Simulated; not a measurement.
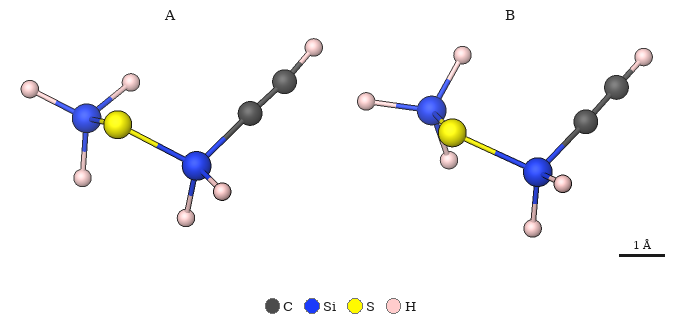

Two geometries of C₂H₆SSi₂ (coarse preliminary run), drawn at one scale. One is the start of a relaxation, the other its converged end. Style: ball-and-stick. Shown from a free direction.

The calculation used RKS PBE-D4/def2-SVP. (force threshold 0.03 eV/Å; at most 200 steps)

**Which geometry has the lower energy?**

Structure B is the relaxed one. The start comes from a force field. After 19 geometry steps the energy has fallen by 0.499 eV. The largest force component goes from 6.6 to 0.021 eV/Å. The forces were under the threshold at step 5 (counted from 0), but the run went on from there. The atom that moves furthest after the best rigid fit is an H atom (0.84 Å). Largest moves by element: H 0.84 Å, C 0.30 Å, S 0.23 Å, Si 0.22 Å. Near-neighbour distances that change, for instance: S–Si 2.060 → 2.162 Å, S–Si 2.090 → 2.171 Å, C–C 1.170 → 1.229 Å, H–Si 1.449 → 1.502 Å. Bond angles that change, for instance: C–C–H 173.7° → 179.7°, S–Si–H 111.6° → 105.9°, H–Si–H 105.2° → 110.5°. Among other motions, groups turn about S–Si by about 20°.

Run time: the run behind this (11 atoms in its input) took 20 s of wall time on 4 threads of Arm Neoverse V2. Launch command: `dft run in.yaml --threads 4 --pin off --events-out ev --progress --plain --max-ram 10444MiB`. The host was shared, and the program was a development build.
